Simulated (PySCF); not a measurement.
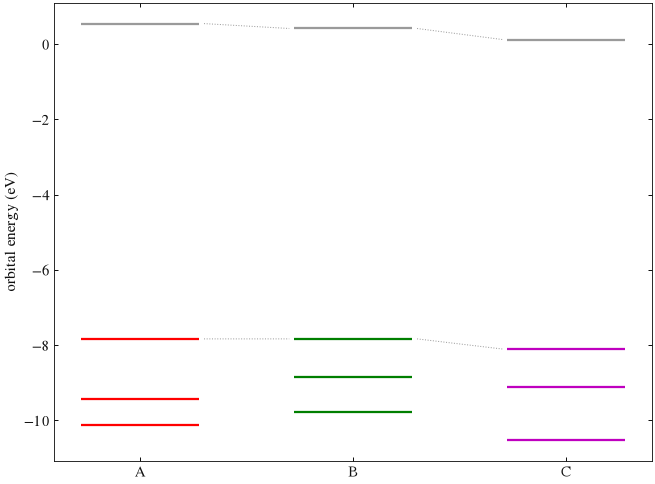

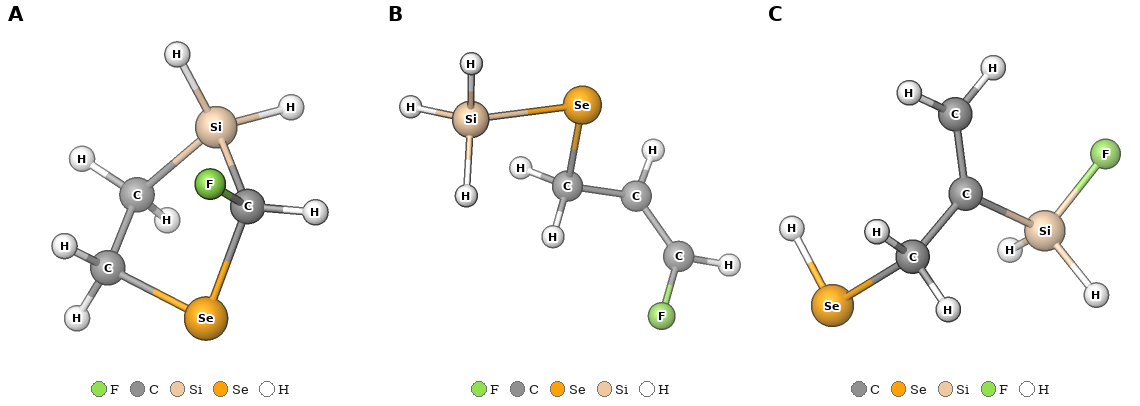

Related molecules: A is C₃H₇FSeSi, SMILES F[C@@H]1[SiH2]CC[Se]1; B is C₃H₇FSeSi, SMILES F/C=C\C[Se][SiH3]; C is C₃H₇FSeSi, SMILES C=C(C[SeH])[SiH2]F. Frontier orbital energies, CAM-B3LYP/def2-SVPD in PySCF 2.14.0, at a GFN2-xTB geometry (no frequency check); drawn are at most three filled levels and, in grey, the LUMO with any level within 0.03 eV of it; dotted lines join the HOMOs and the LUMOs.

### What does the change do to the frontier levels?

From A to B the HOMO hardly moves and the LUMO falls by 0.13 eV, so the separation goes from 8.38 to 8.25 eV. From A to C the HOMO falls by 0.27 eV and the LUMO falls by 0.42 eV, so the separation goes from 8.38 to 8.22 eV.

Limits of at least one run: empty levels above zero depend strongly on the basis; one conformer of a flexible molecule; spin-orbit coupling is left out, and with Se it can shift these levels and split any degenerate set; the tight-binding geometry is rougher than a DFT one and adds to the error.

Timing: 3 timed runs behind this (TDDFT CAM-B3LYP/def2-SVPD; inputs of 13 atoms) took 52 to 54 s of wall time each, on one thread of Arm Neoverse V1. The hosts were shared with other jobs.
